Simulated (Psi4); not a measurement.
# C2H5NS (SMILES [H]/N=C(/C)S): MP2/cc-pVDZ

Aim: the energy change on altering one bond length of C2H5NS at MP2/cc-pVDZ, from 2 runs. 

Program for the calculation: Psi4 1.11.

**1. The structure to begin with**

C2H5NS has 9 atoms, charge 0, and is taken as a singlet. SMILES: `[H]/N=C(/C)S`. The coordinates come from a PBE0-D4/def2-TZVP relaxation. This is one conformer, not always the lowest.

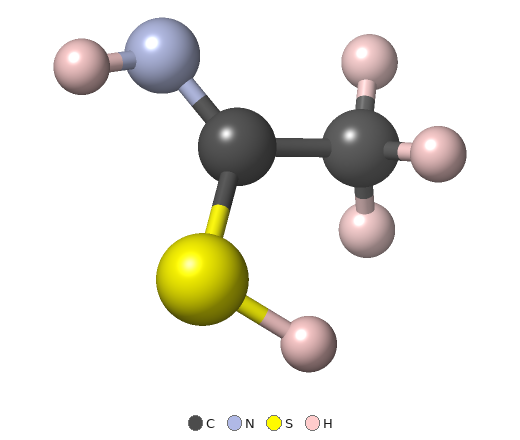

Viewed from a chosen angle; carbon dark grey, nitrogen light blue, sulfur yellow, hydrogen pink.

**2. A single-point energy at MP2/cc-pVDZ**

c2h5ns.xyz

```xyz
9
C2H5NS
C      0.539700     0.823300    -0.338400
C     -0.043800    -0.522700    -0.054500
N      0.371500    -1.552400    -0.654500
S     -1.341500    -0.591100     1.162800
H      0.969200     1.255300     0.568800
H     -0.231300     1.507700    -0.700900
H      1.316700     0.718700    -1.094000
H     -0.111800    -2.401800    -0.366400
H     -1.380200     0.716700     1.459800
```

run_ase.py

```python
import numpy as np
from ase.calculators.psi4 import Psi4
from ase.io import read

atoms = read('c2h5ns.xyz')
calc = Psi4(atoms=atoms, method='mp2', basis='cc-pVDZ', memory='1600MB', num_threads=1, charge=0, multiplicity=1, label='c2h5ns')
calc.psi4.set_options({'puream': True, 'e_convergence': 1e-09, 'd_convergence': 1e-08, 'scf_type': 'pk', 'num_frozen_docc': 8, 'mp2_type': 'conv'})
atoms.calc = calc

print(f'energy: {atoms.get_potential_energy():.6f} eV')
```

Launch:

```bash
python run_ase.py
```

c2h5ns.dat:

```text
[...]
  Running in c1 symmetry.
[...]
  Nuclear repulsion =  154.765682074114466
[...]
  Multiplicity = 1
[...]
  Nalpha       = 20
  Nbeta        = 20
[...]
    Number of basis functions: 85
[...]
   @RHF iter   1:  -530.48196031823306   -4.55703e-01   5.59415e-03 DIIS/ADIIS
[...]
   @RHF iter  13:  -530.62322429760593   -3.29692e-12   3.60427e-09 DIIS
[...]
    Orbital Energies [Eh]
    ---------------------
    Doubly Occupied:
       1A    -91.970958     2A    -15.554661     3A    -11.323946
       4A    -11.246387     5A     -8.975542     6A     -6.657473
       7A     -6.656038     8A     -6.653756     9A     -1.231172
      10A     -1.031530    11A     -0.973014    12A     -0.757449
      13A     -0.658200    14A     -0.605348    15A     -0.600017
      16A     -0.565023    17A     -0.488063    18A     -0.468986
      19A     -0.413422    20A     -0.365001
[...]
  @RHF Final Energy:  -530.62322429760593
   => Energetics <=
    Nuclear Repulsion Energy =            154.7656820741144656
    One-Electron Energy =               -1036.3858349986069243
    Two-Electron Energy =                 350.9969286268864721
    Total Energy =                       -530.6232242976059297
[...]
 Multipole Moments:
 ------------------------------------------------------------------------------------
     Multipole            Electronic (a.u.)      Nuclear  (a.u.)        Total (a.u.)
 ------------------------------------------------------------------------------------
 L = 1.  Multiply by 2.5417464519 to convert [e a0] to [Debye]
 Dipole X            :         -2.6757242            2.4484268           -0.2272974
 Dipole Y            :         -3.1415158            3.8849040            0.7433882
 Dipole Z            :          1.9101960           -1.5464687            0.3637272
 Magnitude           :                                                    0.8582468
[...]
	SCS-MP2 Total Energy (a.u.)        :  -531.19018424490775
	SOS-MP2 Total Energy (a.u.)        :  -531.14266739214565
	SCSN-MP2 Total Energy (a.u.)       :  -530.87411328018993
[...]
	SOS-PI-MP2 Total Energy (a.u.)     :  -531.22924124123563
[...]
	MP2 Total Energy (a.u.)            :  -531.19864410134210
[...]
```

Standard output:

```text
energy: -14454.651360 eV
```

Run time: 9.6 s. Hardware: 1 thread of Intel Xeon Platinum 8375C at 2.90GHz (Ice Lake), shared host; peak memory 0.41 GiB.

**3. The distorted shape**

calc.py

```python
import psi4

psi4.set_memory(1600000000)
psi4.set_num_threads(1)
psi4.set_output_file('c2h5ns.out', False)

m = psi4.geometry("""
0 1
C
C 1 1.494251
N 2 1.262044 1 121.07247
S 2 2.6709 3 122.24245 1 -179.99165
H 1 1.092752 2 110.60105 3 -120.44911
H 1 1.092818 5 107.76417 2 120.99201
H 1 1.088853 5 109.48811 6 118.99761
H 3 1.018853 2 112.93399 1 -179.99152
H 4 1.341658 2 97.75371 3 -179.95637
symmetry c1
""")

psi4.set_options({
    'basis': 'cc-pVDZ',
    'puream': True,
    'e_convergence': 1e-09,
    'd_convergence': 1e-08,
    'scf_type': 'pk',
    'num_frozen_docc': 8,
    'mp2_type': 'conv',
})

e_tot, wfn = psi4.energy('mp2', molecule=m, return_wfn=True)
print(f'mp2 energy: {e_tot:.10f} Eh')
```

Launch:

```bash
python calc.py
```

c2h5ns.out:

```text
[...]
  Running in c1 symmetry.
[...]
  Nuclear repulsion =  132.842201472773382
[...]
  Multiplicity = 1
[...]
  Nalpha       = 20
  Nbeta        = 20
[...]
    Number of basis functions: 85
[...]
   @RHF iter   1:  -530.39581204686885   -1.07016e+00   5.25479e-03 DIIS/ADIIS
[...]
   @RHF iter  14:  -530.52881233902667   -4.54747e-13   1.97857e-09 DIIS
[...]
    Orbital Energies [Eh]
    ---------------------
    Doubly Occupied:
       1A    -91.945727     2A    -15.614456     3A    -11.394015
       4A    -11.279738     5A     -8.942117     6A     -6.623703
       7A     -6.622471     8A     -6.620130     9A     -1.259852
      10A     -1.032001    11A     -0.902872    12A     -0.790885
      13A     -0.654928    14A     -0.618082    15A     -0.606646
      16A     -0.547338    17A     -0.495485    18A     -0.477405
      19A     -0.346031    20A     -0.339544
[...]
  @RHF Final Energy:  -530.52881233902667
   => Energetics <=
    Nuclear Repulsion Energy =            132.8422014727733824
    One-Electron Energy =                -992.5151757656140035
    Two-Electron Energy =                 329.1441619538139776
    Total Energy =                       -530.5288123390266719
[...]
 Multipole Moments:
 ------------------------------------------------------------------------------------
     Multipole            Electronic (a.u.)      Nuclear  (a.u.)        Total (a.u.)
 ------------------------------------------------------------------------------------
 L = 1.  Multiply by 2.5417464519 to convert [e a0] to [Debye]
 Dipole X            :          0.0011346           -0.0017245           -0.0005899
 Dipole Y            :          1.2627197           -1.8410766           -0.5783569
 Dipole Z            :          4.1899986           -5.1920912           -1.0020926
 Magnitude           :                                                    1.1570163
[...]
	SCS-MP2 Total Energy (a.u.)        :  -531.11683843222022
	SOS-MP2 Total Energy (a.u.)        :  -531.06867815918281
	SCSN-MP2 Total Energy (a.u.)       :  -530.78309858066427
[...]
	SOS-PI-MP2 Total Energy (a.u.)     :  -531.15865579587546
[...]
	MP2 Total Energy (a.u.)            :  -531.12318134160228
[...]
```

On the terminal:

```text
mp2 energy: -531.1231813416 Eh
```

Wall time 9 s (1 thread of Intel Xeon Platinum 8375C at 2.90GHz (Ice Lake), shared host); peak memory 0.46 GiB.

**4. Summary of results**

At MP2/cc-pVDZ, 8 core orbitals frozen:

| quantity | value |
| --- | --- |
| first shape: total energy | -531.19864 Eh |
| first shape: HOMO energy (Hartree–Fock orbitals) | -9.93 eV |
| first shape: LUMO energy (Hartree–Fock orbitals) | 3.89 eV |
| first shape: HOMO–LUMO gap (Hartree–Fock orbitals) | 13.83 eV |
| first shape: correlation energy (8 core orbitals frozen) | -575.4 mEh |
| distorted shape: total energy | -531.12318 Eh |
| distorted shape: HOMO energy (Hartree–Fock orbitals) | -9.24 eV |
| distorted shape: LUMO energy (Hartree–Fock orbitals) | 0.62 eV |
| distorted shape: HOMO–LUMO gap (Hartree–Fock orbitals) | 9.86 eV |
| distorted shape: correlation energy (8 core orbitals frozen) | -594.4 mEh |
| energy change with the C2–S4 bond stretched from 1.781 to 2.671 Å | 2.053 eV |

What this shows: One bond (distorted shape) is far stretched, which a spin-restricted single reference describes badly; perturbation theory on it can break down and give far too much correlation. With the C2–S4 bond stretched from 1.781 to 2.671 Å the energy rises by 2.05 eV (198 kJ/mol). The first shape isn't relaxed at this level, so the change isn't measured from a minimum. A restricted reference can't describe the breaking bond well at this length.
